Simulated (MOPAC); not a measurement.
# CH2FNSSi (SMILES FC1=N[SiH2]S1) at MNDO

What is the adiabatic ionisation energy of CH2FNSSi at MNDO? 

The calculation is run with MOPAC 23.2.5.

3 further runs of the same task are left out: 3 set aside as unsound or not needed.

### 1 The molecule

The species is CH2FNSSi (7 atoms), meant as a singlet with charge 0. As SMILES, `FC1=N[SiH2]S1`. All atoms were displaced at random from a relaxed shape. The run starts from this shape.

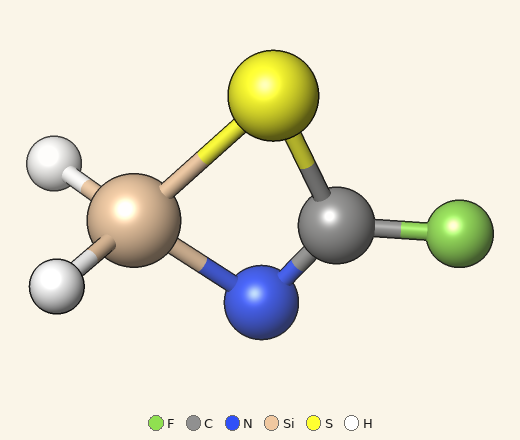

The structure, seen from a chosen angle (fluorine green, carbon grey, nitrogen blue, silicon light orange, sulfur yellow, hydrogen white).

### 2 A structure relaxation at MNDO

mol.mop reads:

```
PRECISE GNORM=0.02 GRADIENTS CYCLES=300 DISP MNDO AUX(PRECISION=6) T=10M THREADS=1
CH2FNSSi optimise
FC1=N[SiH2]S1
F      1.137285    -1.955321     1.132810
C      0.547789    -0.931302     0.538959
N     -0.676601    -0.907060     0.207372
Si    -0.521214     0.679562    -0.451384
S      1.553130     0.488523     0.155613
H     -1.273044     1.748800     0.272960
H     -0.726257     0.782248    -1.915255
```

Launch:

```console
$ mopac mol.mop
```

mol.out:

```text
MOPAC v23.2.5
MNDO CALCULATION RESULTS
[...]
 *  GNORM      - EXIT WHEN GRADIENT NORM DROPS BELOW 0.020
[...]
           Empirical Formula: C H2 N F Si S  =     7 atoms
      MOLECULAR POINT GROUP   :   Cs
[...]
 CYCLE:     1 TIME:   0.000 TIME LEFT: 10.00M  GRAD.:   190.945 HEAT: -8.378330
[...]
 CYCLE:    26 TIME:   0.000 TIME LEFT: 10.00M  GRAD.:     0.012 HEAT: -23.48120
[...]
     SCF FIELD WAS ACHIEVED
[...]
                              SUM =        -23.48120 KCAL/MOL = FINAL HEAT OF FORMATION
          TOTAL ENERGY            =      -1158.66130 EV
          ELECTRONIC ENERGY       =      -3058.19920 EV
          CORE-CORE REPULSION     =       1899.53790 EV
          COSMO AREA              =        123.94 SQUARE ANGSTROMS
          COSMO VOLUME            =        116.28 CUBIC ANGSTROMS
          GRADIENT NORM           =          0.01190          =       0.00450 PER ATOM
          IONIZATION POTENTIAL    =         10.248043 EV
          HOMO LUMO ENERGIES (EV) =        -10.248 -0.398
          NO. OF FILLED LEVELS    =         14
          MOLECULAR WEIGHT        =        107.1774         POINT GROUP:  Cs
[...]
                             CARTESIAN COORDINATES
   1    F        1.144774898    -2.011782645     1.159967110
   2    C        0.635739184    -0.966215259     0.569432350
   3    N       -0.612346844    -0.873730188     0.213967992
   4   Si       -0.558703602     0.753340560    -0.491680894
   5    S        1.477405500     0.463500480     0.149512375
   6    H       -1.233689966     1.715606205     0.204860563
   7    H       -0.716291504     0.808515608    -1.847721330
           Empirical Formula: C H2 N F Si S  =     7 atoms
      MOLECULAR POINT GROUP   :   Cs
[...]
              NET ATOMIC CHARGES AND DIPOLE CONTRIBUTIONS
  ATOM NO.   TYPE          CHARGE      No. of ELECS.   s-Pop       p-Pop
    1          F          -0.125614        7.1256     1.87110     5.25451
    2          C           0.203022        3.7970     1.23245     2.56453
    3          N          -0.603756        5.6038     1.77968     3.82408
    4         Si           1.409224        2.5908     1.04652     1.54426
    5          S          -0.312225        6.3122     1.88014     4.43209
    6          H          -0.285325        1.2853     1.28533
    7          H          -0.285325        1.2853     1.28533
 DIPOLE           X         Y         Z       TOTAL
 POINT-CHG.    -1.620     3.750    -2.066     4.578
 HYBRID        -0.401    -0.642     0.183     0.779
 SUM           -2.021     3.108    -1.883     4.158
[...]
 * JOB ENDED NORMALLY *
[...]
```

It took 0.06 s on 1 thread of Arm Neoverse V1, shared host.

Steps, from the record of the run:

| step | energy from the first frame kept (eV) | largest force (eV/Å) |
| --- | --- | --- |
| 0 | 0.0000 | 5.3229 |
| 2 | -0.4982 | 3.3559 |
| 4 | -0.6218 | 1.4961 |
| 6 | -0.6479 | 0.4889 |
| 8 | -0.6541 | 0.0670 |
| 10 | -0.6548 | 0.0352 |
| 12 | -0.6549 | 0.0146 |
| 14 | -0.6549 | 0.0064 |
| 16 | -0.6549 | 0.0049 |
| 18 | -0.6549 | 0.0032 |
| 20 | -0.6549 | 0.0024 |
| 22 | -0.6549 | 0.0016 |
| 24 | -0.6549 | 0.0007 |
| 25 | -0.6549 | 0.0003 |

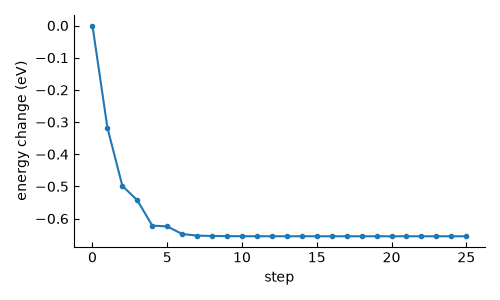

Energy along the run.

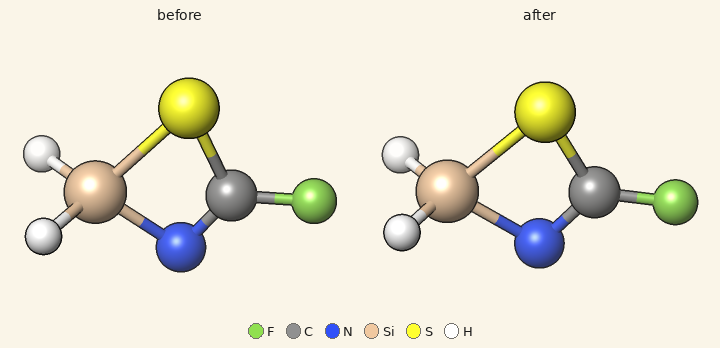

Before and after, at one scale.

After the run. Bond lengths: F1–C2 1.304 Å, C2–N3 1.301 Å, N3–Si4 1.774 Å, C2–S5 1.711 Å, Si4–S5 2.154 Å, Si4–H6 1.366 Å, Si4–H7 1.366 Å. Some angles: F1–C2–N3 123.7°, F1–C2–S5 126.1°, N3–C2–S5 110.2°, C2–N3–Si4 98.3°, N3–Si4–S5 77.7°, C2–S5–Si4 73.8°, N3–Si4–H6 115.4°, N3–Si4–H7 115.4°, S5–Si4–H6 114.2°, S5–Si4–H7 114.2°.

### 3 The doublet cation: a structure relaxation at MNDO

run.mop reads:

```
GNORM=0.05 CYCLES=300 DISP CHARGE=1 MNDO AUX(PRECISION=6) THREADS=1


F      1.144775 1    -2.011783 1     1.159967 1
C      0.635739 1    -0.966215 1     0.569432 1
N     -0.612347 1    -0.873730 1     0.213968 1
Si    -0.558704 1     0.753341 1    -0.491681 1
S      1.477405 1     0.463500 1     0.149512 1
H     -1.233690 1     1.715606 1     0.204861 1
H     -0.716292 1     0.808516 1    -1.847721 1
```

Launch:

```console
$ mopac run.mop
```

run.out:

```text
MOPAC v23.2.5
MNDO CALCULATION RESULTS
[...]
 *  GNORM      - EXIT WHEN GRADIENT NORM DROPS BELOW 0.050
[...]
           Empirical Formula: C H2 N F Si S  =     7 atoms
      MOLECULAR POINT GROUP   :   Cs
[...]
 CYCLE:     1 TIME:   0.008 TIME LEFT:  2.00D  GRAD.:   106.874 HEAT:  200.8037
[...]
 CYCLE:    62 TIME:   0.000 TIME LEFT:  2.00D  GRAD.:     0.044 HEAT:  156.0260
[...]
     SCF FIELD WAS ACHIEVED
[...]
                              SUM =        156.02600 KCAL/MOL = FINAL HEAT OF FORMATION
          TOTAL ENERGY            =      -1150.87713 EV
          ELECTRONIC ENERGY       =      -2980.58777 EV
          CORE-CORE REPULSION     =       1829.71064 EV
          COSMO AREA              =        138.66 SQUARE ANGSTROMS
          COSMO VOLUME            =        129.15 CUBIC ANGSTROMS
          GRADIENT NORM           =          0.04425          =       0.01673 PER ATOM
          IONIZATION POTENTIAL    =         14.404143 EV
          ALPHA SOMO LUMO (EV)    =        -14.943 -5.058
          BETA  SOMO LUMO (EV)    =        -14.404 -6.321
          NO. OF ALPHA ELECTRONS  =         14
          NO. OF BETA  ELECTRONS  =         13
          MOLECULAR WEIGHT        =        107.1774         POINT GROUP:  Cs
[...]
                             CARTESIAN COORDINATES
   1    F        0.716598354    -1.874265578     0.975902575
   2    C        0.922762166    -0.658584441     0.508023652
   3    N       -0.078502044    -0.052389457    -0.017128438
   4   Si       -1.437022338     0.520588168    -0.622888916
   5    S        2.453062171     0.020806159     0.621045880
   6    H       -2.252664754     1.222314070     0.200139516
   7    H       -1.685463115     0.306363242    -1.937182666
           Empirical Formula: C H2 N F Si S  =     7 atoms
      MOLECULAR POINT GROUP   :   Cs
[...]
              NET ATOMIC CHARGES AND DIPOLE CONTRIBUTIONS
  ATOM NO.   TYPE          CHARGE      No. of ELECS.   s-Pop       p-Pop
    1          F          -0.147248        7.1472     1.88178     5.26547
    2          C           0.372215        3.6278     1.22356     2.40423
    3          N          -0.904309        5.9043     1.57279     4.33151
    4         Si           1.833930        2.1661     1.02971     1.13636
    5          S           0.350176        5.6498     1.92918     3.72065
    6          H          -0.252358        1.2524     1.25236
    7          H          -0.252406        1.2524     1.25241
 DIPOLE           X         Y         Z       TOTAL
 POINT-CHG.    -4.870     4.372    -3.167     7.271
 HYBRID        -0.696    -0.919     0.210     1.172
 SUM           -5.566     3.454    -2.957     7.187
[...]
                    (S**2)  =    0.753901
[...]
 * JOB ENDED NORMALLY *
[...]
```

Wall time 0.18 s (1 thread of Arm Neoverse V1, shared host).

Steps, from the record of the run:

| step | energy from the first frame kept (eV) | largest force (eV/Å) |
| --- | --- | --- |
| 0 | 0.0000 | 3.3215 |
| 3 | -0.2791 | 2.1988 |
| 6 | -0.4612 | 0.8266 |
| 9 | -0.6517 | 0.7410 |
| 12 | -0.8469 | 1.8361 |
| 15 | -1.4263 | 0.9556 |
| 18 | -1.6521 | 1.4047 |
| 21 | -1.8779 | 0.4808 |
| 24 | -1.9275 | 0.1807 |
| 27 | -1.9400 | 0.0699 |
| 30 | -1.9411 | 0.0225 |
| 33 | -1.9413 | 0.0326 |
| 36 | -1.9416 | 0.0278 |
| 39 | -1.9414 | 0.0557 |
| 42 | -1.9416 | 0.0239 |
| 45 | -1.9415 | 0.0556 |
| 48 | -1.9417 | 0.0101 |
| 51 | -1.9417 | 0.0029 |
| 54 | -1.9417 | 0.0182 |
| 57 | -1.9417 | 0.0020 |
| 60 | -1.9417 | 0.0041 |
| 61 | -1.9417 | 0.0011 |

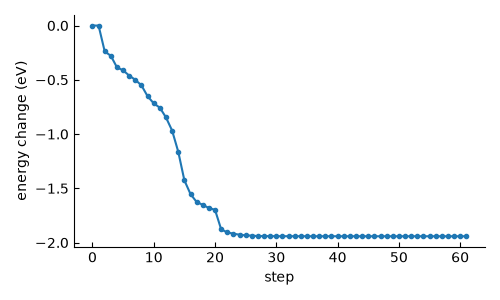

Energy along the run.

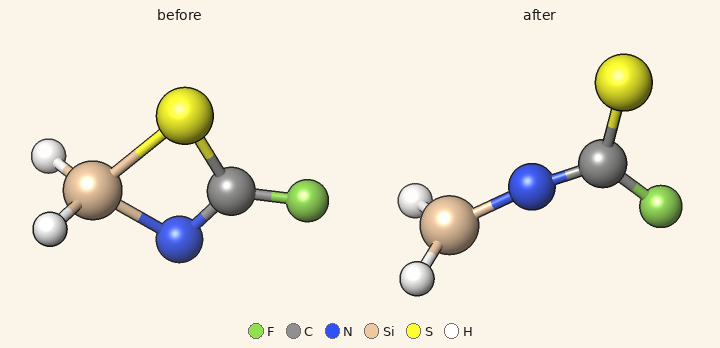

Before and after, at one scale.

After the run. Bond lengths: F1–C2 1.319 Å, C2–N3 1.283 Å, N3–Si4 1.594 Å, C2–S5 1.678 Å, Si4–H6 1.355 Å, Si4–H7 1.355 Å. Angles: F1–C2–N3 117.3°, F1–C2–S5 119.5°, N3–C2–S5 123.2°, C2–N3–Si4 172.1°, N3–Si4–H6 117.9°, N3–Si4–H7 117.9°, H6–Si4–H7 124.1°.

### 4 Results

Level: MNDO.

| quantity | value |
| --- | --- |
| run 1, MNDO: total energy at the end | -42.58002 Eh |
| run 1, MNDO: dipole moment | 4.16 D |
| run 1, MNDO: HOMO energy | -10.25 eV |
| run 1, MNDO: LUMO energy | -0.40 eV |
| run 1, MNDO: HOMO–LUMO gap | 9.85 eV |
| run 1, MNDO: heat of formation | -23.5 kcal/mol |
| doublet cation: total energy at the end | -42.29395 Eh |
| doublet cation: HOMO energy (over α and β) | -14.40 eV |
| doublet cation: LUMO energy (over α and β) | -6.32 eV |
| doublet cation: heat of formation | 156.0 kcal/mol |
| doublet cation: ⟨S²⟩ | 0.754 |
| adiabatic ionisation energy (to the doublet cation, no zero-point term) | 7.784 eV |

What this shows: The adiabatic ionisation energy (to the doublet cation, no zero-point term) is 7.78 eV (751 kJ/mol). The second species lost a bond as it relaxed, so this leads to another structure. The optimisation (run 1, MNDO) took 25 steps and changed the energy by -0.655 eV. The optimisation (doublet cation) took 61 steps and changed the energy by -1.942 eV. Bonds broke or formed on the way.
